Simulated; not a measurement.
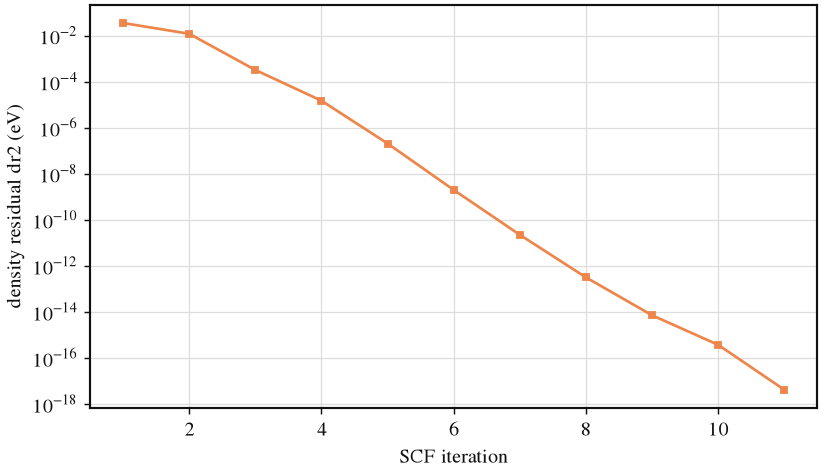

The plot shows the SCF iterations of a calculation: density residual dr2. The starting density is a sum of atomic densities corrected by a trained network.

BeC (4 atoms in the cell), run with an electronic-structure code.

```
crystal:
  lattice:
    - [3.0397368599, -1.2893965559, -0.0007897743]
    - [3.0397368599, 1.2893965559, -0.0007897743]
    - [-0.9644637764, 0.0, 3.4256540984]
  atoms:
    - { symbol: Be, position: [0.6106175051, 0.6106175051, 0.3127100834] }
    - { symbol: Be, position: [0.3893824949, 0.3893824949, 0.6872899166] }
    - { symbol: C, position: [0.7049734033, 0.7049734033, 0.8661682989] }
    - { symbol: C, position: [0.2950265967, 0.2950265967, 0.1338317011] }
basis:
  ecutwfc: 420
kpoints:
  mp_grid: { grid: [20, 20, 14] }
hamiltonian:
  xc: pbe
scf:
  occupations: { method: gaussian, width: 0.1 }
  convergence: { dr2_threshold: 1.0e-16 }
  max_iter: 75
output:
  forces: true
  eigenvalues: true
  stress: true
```

Run as:
```bash
dft run input.yaml --threads 1 --pin off --max-ram 2560MiB --backend cpu --events-out ev --progress --plain --runs-dir out
```

Q: How did this run end?

A: The run converged; it took 11 iterations. The residual falls at every step.

Q: Read the residual at the first and at the last step drawn.

A: It starts near 0.04 and ends near 4 × 10⁻¹⁸ eV.

Q: Is anything amiss with this input?

A: The input holds an odd setting (a threshold meant to be out of reach), but it does no harm here.

Time and hardware: the run behind this (4 atoms in its input) took 30 s of wall time on one thread of Arm Neoverse V2, with a peak memory of 0.65 GiB. The host was shared with other jobs. The program was a development build.
